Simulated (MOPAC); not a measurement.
## CH5BF2Sn: excited-state calculation (part 1 of 3)

CH5BF2Sn, SMILES [BH2][Sn]([CH3])([F])[F], computed with PM6, closed shell, COSMO solvent hexane (MOPAC 23.2.5).

The geometry comes from this level: GFN2-xTB.

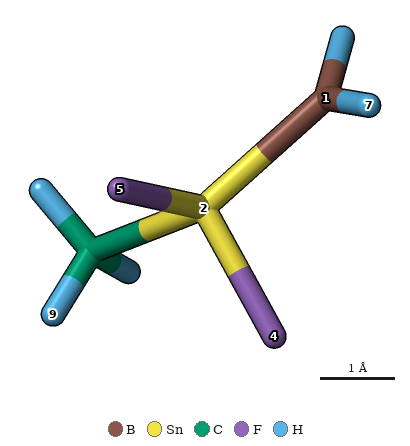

*The structure (stick view, seen at a tilt; atoms are numbered from 1 in the order of the input). Sticks mark near contacts.*

Bond lengths as drawn: B–H 1.16 Å, B–Sn 2.26 Å, C–H 1.08 to 1.09 Å, C–Sn 2.20 Å and F–Sn 2.01 Å.

Input file (ch5bf2sn.mop):
```
PM6 C.I.=(7,4) SCFCRT=0.01 CISD 1SCF MECI EPS=1.88 AUX(PRECISION=6) T=10M THREADS=1
mol.xyz

B  -1.07728 1  2.00973 1 -0.61765 1
Sn -0.07745 1  0.00199 1 -0.35628 1
C   0.85863 1 -1.31042 1  1.14068 1
F  -1.45708 1 -1.23066 1 -1.14128 1
F   1.37467 1  0.10992 1 -1.74210 1
H  -1.18542 1  2.71107 1  0.30078 1
H  -1.45862 1  2.28452 1 -1.67840 1
H   0.13613 1 -1.55037 1  1.91345 1
H   1.16142 1 -2.21157 1  0.61662 1
H   1.72499 1 -0.81422 1  1.56418 1
```

File mol.xyz:
```
10

B     -1.077280     2.009730    -0.617650
Sn    -0.077450     0.001990    -0.356280
C      0.858630    -1.310420     1.140680
F     -1.457080    -1.230660    -1.141280
F      1.374670     0.109920    -1.742100
H     -1.185420     2.711070     0.300780
H     -1.458620     2.284520    -1.678400
H      0.136130    -1.550370     1.913450
H      1.161420    -2.211570     0.616620
H      1.724990    -0.814220     1.564180
```

Run as:
```bash
obabel mol.xyz -omop -xk "PM6 C.I.=(7,4) SCFCRT=0.01 CISD 1SCF MECI EPS=1.88 AUX(PRECISION=6) T=10M THREADS=1" -O ch5bf2sn.mop
mopac ch5bf2sn.mop
```

What the program printed:
```
MOPAC v23.2.5
PM6 CALCULATION RESULTS

 *  PM6        - The PM6 Hamiltonian to be used
 *  CISD       - C.I. USES 1 AND 2 ELECTRON EXCITATIONS
 *  C.I.=(N,M) - 4 DOUBLY FILLED LEVELS USED IN A C.I. INVOLVING 7 M.O.'S
 *  EPS=1.88   - USE COSMO IMPLICIT SOLVATION MODEL
 *  1SCF       - DO 1 SCF AND THEN STOP
 *  THREADS=1  - MULTI-THREADING NOT USED
 *  SCFCRT     - DEFAULT SCF CRITERION REPLACED BY   0.100E-01
 *  AUX        - OUTPUT AUXILIARY INFORMATION
 *  MECI       - M.E.C.I. WORKING TO BE PRINTED
PM6 C.I.=(7,4) SCFCRT=0.01 CISD 1SCF MECI EPS=1.88 AUX(PRECISION=6) T=10M THREADS=1
 mol.xyz

   ATOM   CHEMICAL          X               Y               Z
  NUMBER   SYMBOL      (ANGSTROMS)     (ANGSTROMS)     (ANGSTROMS)

     1       B         -1.07728000  *   2.00973000  *  -0.61765000  *
     2      Sn         -0.07745000  *   0.00199000  *  -0.35628000  *
     3       C          0.85863000  *  -1.31042000  *   1.14068000  *
     4       F         -1.45708000  *  -1.23066000  *  -1.14128000  *
     5       F          1.37467000  *   0.10992000  *  -1.74210000  *
     6       H         -1.18542000  *   2.71107000  *   0.30078000  *
     7       H         -1.45862000  *   2.28452000  *  -1.67840000  *
     8       H          0.13613000  *  -1.55037000  *   1.91345000  *
     9       H          1.16142000  *  -2.21157000  *   0.61662000  *
    10       H          1.72499000  *  -0.81422000  *   1.56418000  *

          CARTESIAN COORDINATES

    NO.       ATOM           X           Y           Z

     1         B         -1.0773      2.0097     -0.6177
     2        Sn         -0.0775      0.0020     -0.3563
     3         C          0.8586     -1.3104      1.1407
     4         F         -1.4571     -1.2307     -1.1413
     5         F          1.3747      0.1099     -1.7421
     6         H         -1.1854      2.7111      0.3008
     7         H         -1.4586      2.2845     -1.6784
     8         H          0.1361     -1.5504      1.9135
     9         H          1.1614     -2.2116      0.6166
    10         H          1.7250     -0.8142      1.5642

           Empirical Formula: C H5 B Sn F2  =    10 atoms

      MOLECULAR POINT GROUP   :   Cs

      RHF CALCULATION, NO. OF DOUBLY OCCUPIED LEVELS = 15

  SCF CRITERION =    0.1000E-01

 -------------------------------------------------------------------------------
 PM6 C.I.=(7,4) SCFCRT=0.01 CISD 1SCF MECI EPS=1.88 AUX(PRECISION=6) T=10M THREADS=1
 mol.xyz

     1SCF WAS SPECIFIED, SO BFGS WAS NOT USED
     SCF FIELD WAS ACHIEVED

                              PM6 CALCULATION

          FINAL HEAT OF FORMATION =        -37.98370 KCAL/MOL =    -158.92380 KJ/MOL
          VAN DER WAALS AREA      =        138.74 SQUARE ANGSTROMS

          DIELECTRIC ENERGY       =         -0.24664 EV
          COSMO AREA              =        138.74 SQUARE ANGSTROMS
          COSMO VOLUME            =        130.29 CUBIC ANGSTROMS

          IONIZATION POTENTIAL    =         10.399451 EV          STATE:   1 SINGLET A'
          HOMO LUMO ENERGIES (EV) =        -10.399 -1.403
          NO. OF FILLED LEVELS    =         15
          MOLECULAR WEIGHT        =        184.5473         POINT GROUP:  Cs

          MOLECULAR DIMENSIONS (Angstroms)

            Atom       Atom       Distance
            H     9    H     7     5.68740
            H     8    F     5     3.56906
            H    10    F     4     3.55595

          SCF CALCULATIONS        =          2

          WALL-CLOCK TIME         =      0.145 SECONDS
          COMPUTATION TIME        =      0.142 SECONDS

   ATOM   CHEMICAL          X               Y               Z
  NUMBER   SYMBOL      (ANGSTROMS)     (ANGSTROMS)     (ANGSTROMS)

     1       B         -1.07728000  *   2.00973000  *  -0.61765000  *
     2      Sn         -0.07745000  *   0.00199000  *  -0.35628000  *
     3       C          0.85863000  *  -1.31042000  *   1.14068000  *
     4       F         -1.45708000  *  -1.23066000  *  -1.14128000  *
     5       F          1.37467000  *   0.10992000  *  -1.74210000  *
     6       H         -1.18542000  *   2.71107000  *   0.30078000  *
     7       H         -1.45862000  *   2.28452000  *  -1.67840000  *
     8       H          0.13613000  *  -1.55037000  *   1.91345000  *
     9       H          1.16142000  *  -2.21157000  *   0.61662000  *
    10       H          1.72499000  *  -0.81422000  *   1.56418000  *

                             CARTESIAN COORDINATES

   1    B       -1.077280000     2.009730000    -0.617650000
   2   Sn       -0.077450000     0.001990000    -0.356280000
   3    C        0.858630000    -1.310420000     1.140680000
   4    F       -1.457080000    -1.230660000    -1.141280000
   5    F        1.374670000     0.109920000    -1.742100000
   6    H       -1.185420000     2.711070000     0.300780000
   7    H       -1.458620000     2.284520000    -1.678400000
   8    H        0.136130000    -1.550370000     1.913450000
   9    H        1.161420000    -2.211570000     0.616620000
  10    H        1.724990000    -0.814220000     1.564180000

           Empirical Formula: C H5 B Sn F2  =    10 atoms

      MOLECULAR POINT GROUP   :   Cs

                  EIGENVALUES
 -37.00090 -36.99034 -24.29822 -18.20272 -15.63828 -14.42852 -14.24407 -14.14074
 -13.95331 -13.91878 -13.89730 -13.11192 -12.87613 -11.59595 -10.39945  -1.40343
  -0.79574   1.38623   1.83485   2.33904   3.94718   5.21702   5.71311   5.76302
   6.79179

              NET ATOMIC CHARGES AND DIPOLE CONTRIBUTIONS

  ATOM NO.   TYPE          CHARGE      No. of ELECS.   s-Pop       p-Pop
    1          B          -0.051218        3.0512     1.22889     1.82232
    2         Sn           1.390870        2.6091     1.23667     1.37246
    3          C          -0.761014        4.7610     1.11770     3.64331
    4          F          -0.607130        7.6071     1.97960     5.62753
    5          F          -0.606902        7.6069     1.97963     5.62727
    6          H           0.031652        0.9683     0.96835
    7          H           0.049555        0.9504     0.95044
    8          H           0.180872        0.8191     0.81913
    9          H           0.192475        0.8075     0.80752
   10          H           0.180840        0.8192     0.81916
 DIPOLE           X         Y         Z       TOTAL
 POINT-CHG.    -0.986     4.434     5.246     6.940
 HYBRID         0.334    -0.926    -0.509     1.108
 SUM           -0.653     3.509     4.737     5.931

          ATOMIC ORBITAL ELECTRON POPULATIONS

     Atom    s        px        py        pz
    1  B   1.22889   0.19253   0.71763   0.91216
    2 Sn   1.23667   0.40929   0.55093   0.41224
    3  C   1.11770   1.20794   1.22516   1.21022
    4  F   1.97960   1.82144   1.86652   1.93957
    5  F   1.97963   1.80854   1.98782   1.83091
    6  H   0.96835
    7  H   0.95044
    8  H   0.81913
    9  H   0.80752
   10  H   0.81916

          MULTI-ELECTRON CONFIGURATION INTERACTION CALCULATION

          COMPONENT OF SPIN  =  0.0

           NO OF CONFIGURATIONS CONSIDERED = 205

 CONFIGURATIONS CONSIDERED IN C.I.
 M.O. NUMBER :        12  13  14  15  16  17  18
          ENERGY

              1        1   1   1   1   0   0   0
         -0.0000       1   1   1   1   0   0   0

              2        1   1   1   1   0   0   0
          3.8628       1   1   1   0   1   0   0

              3        1   1   1   1   0   0   0
          4.3070       1   1   1   0   0   1   0

              4        1   1   1   1   0   0   0
          6.5941       1   1   1   0   0   0   1

              5        1   1   1   1   0   0   0
          6.0975       1   1   0   1   1   0   0

              6        1   1   1   1   0   0   0
          5.6910       1   1   0   1   0   1   0

              7        1   1   1   1   0   0   0
          7.6508       1   1   0   1   0   0   1

              8        1   1   1   1   0   0   0
          9.9409       1   1   0   0   1   1   0

              9        1   1   1   1   0   0   0
         11.4728       1   1   0   0   1   0   1

             10        1   1   1   1   0   0   0
         11.2356       1   1   0   0   0   1   1

             11        1   1   1   1   0   0   0
          5.2259       1   0   1   1   1   0   0

             12        1   1   1   1   0   0   0
          6.7852       1   0   1   1   0   1   0

             13        1   1   1   1   0   0   0
          9.7356       1   0   1   1   0   0   1

             14        1   1   1   1   0   0   0
          9.5425       1   0   1   0   1   1   0

             15        1   1   1   1   0   0   0
         12.0649       1   0   1   0   1   0   1

             16        1   1   1   1   0   0   0
         13.7935       1   0   1   0   0   1   1

             17        1   1   1   1   0   0   0
         10.5026       1   0   0   1   1   1   0

             18        1   1   1   1   0   0   0
         12.6977       1   0   0   1   1   0   1

             19        1   1   1   1   0   0   0
         13.5756       1   0   0   1   0   1   1

             20        1   1   1   1   0   0   0
          7.6658       0   1   1   1   1   0   0

             21        1   1   1   1   0   0   0
          7.3410       0   1   1   1   0   1   0

             22        1   1   1   1   0   0   0
          8.7846       0   1   1   1   0   0   1

             23        1   1   1   1   0   0   0
         11.8827       0   1   1   0   1   1   0

             24        1   1   1   1   0   0   0
         12.8984       0   1   1   0   1   0   1

             25        1   1   1   1   0   0   0
         12.7428       0   1   1   0   0   1   1

             26        1   1   1   1   0   0   0
         14.7049       0   1   0   1   1   1   0

             27        1   1   1   1   0   0   0
         15.3932       0   1   0   1   1   0   1

             28        1   1   1   1   0   0   0
         14.3870       0   1   0   1   0   1   1

             29        1   1   1   1   0   0   0
         12.3537       0   0   1   1   1   1   0

             30        1   1   1   1   0   0   0
         14.0326       0   0   1   1   1   0   1

             31        1   1   1   1   0   0   0
         14.9921       0   0   1   1   0   1   1

             32        1   1   1   0   1   0   0
          3.8628       1   1   1   1   0   0   0

             33        1   1   1   0   1   0   0
         10.2709       1   1   1   0   1   0   0

             34        1   1   1   0   1   0   0
          8.1931       1   1   1   0   0   1   0

             35        1   1   1   0   1   0   0
         10.2590       1   1   1   0   0   0   1

             36        1   1   1   0   1   0   0
         13.1653       1   1   0   1   1   0   0

             37        1   1   1   0   1   0   0
         10.2367       1   1   0   1   0   1   0

             38        1   1   1   0   1   0   0
         11.9754       1   1   0   1   0   0   1

             39        1   1   1   0   1   0   0
         10.2253       1   0   1   1   1   0   0

             40        1   1   1   0   1   0   0
          9.2625       1   0   1   1   0   1   0

             41        1   1   1   0   1   0   0
         11.9917       1   0   1   1   0   0   1

             42        1   1   1   0   1   0   0
         14.4388       0   1   1   1   1   0   0

             43        1   1   1   0   1   0   0
         11.5919       0   1   1   1   0   1   0

             44        1   1   1   0   1   0   0
         12.8144       0   1   1   1   0   0   1

             45        1   1   1   0   0   1   0
          4.3070       1   1   1   1   0   0   0

             46        1   1   1   0   0   1   0
          8.1931       1   1   1   0   1   0   0

             47        1   1   1   0   0   1   0
          9.0796       1   1   1   0   0   1   0

             48        1   1   1   0   0   1   0
         10.8734       1   1   1   0   0   0   1

             49        1   1   1   0   0   1   0
         10.2703       1   1   0   1   1   0   0

             50        1   1   1   0   0   1   0
         10.3062       1   1   0   1   0   1   0

             51        1   1   1   0   0   1   0
         11.7726       1   1   0   1   0   0   1

             52        1   1   1   0   0   1   0
          9.7018       1   0   1   1   1   0   0

             53        1   1   1   0   0   1   0
         11.7034       1   0   1   1   0   1   0

             54        1   1   1   0   0   1   0
         14.1604       1   0   1   1   0   0   1

             55        1   1   1   0   0   1   0
         11.8760       0   1   1   1   1   0   0

             56        1   1   1   0   0   1   0
         11.9934       0   1   1   1   0   1   0

             57        1   1   1   0   0   1   0
         12.9438       0   1   1   1   0   0   1

             58        1   1   1   0   0   0   1
          6.5941       1   1   1   1   0   0   0

             59        1   1   1   0   0   0   1
         10.2590       1   1   1   0   1   0   0

             60        1   1   1   0   0   0   1
         10.8734       1   1   1   0   0   1   0

             61        1   1   1   0   0   0   1
         14.7025       1   1   1   0   0   0   1

             62        1   1   1   0   0   0   1
         11.7175       1   1   0   1   1   0   0

             63        1   1   1   0   0   0   1
         11.4812       1   1   0   1   0   1   0

             64        1   1   1   0   0   0   1
         14.9829       1   1   0   1   0   0   1

             65        1   1   1   0   0   0   1
         12.1056       1   0   1   1   1   0   0

             66        1   1   1   0   0   0   1
         13.8350       1   0   1   1   0   1   0

             67        1   1   1   0   0   0   1
         18.3274       1   0   1   1   0   0   1

             68        1   1   1   0   0   0   1
         12.5395       0   1   1   1   1   0   0
```
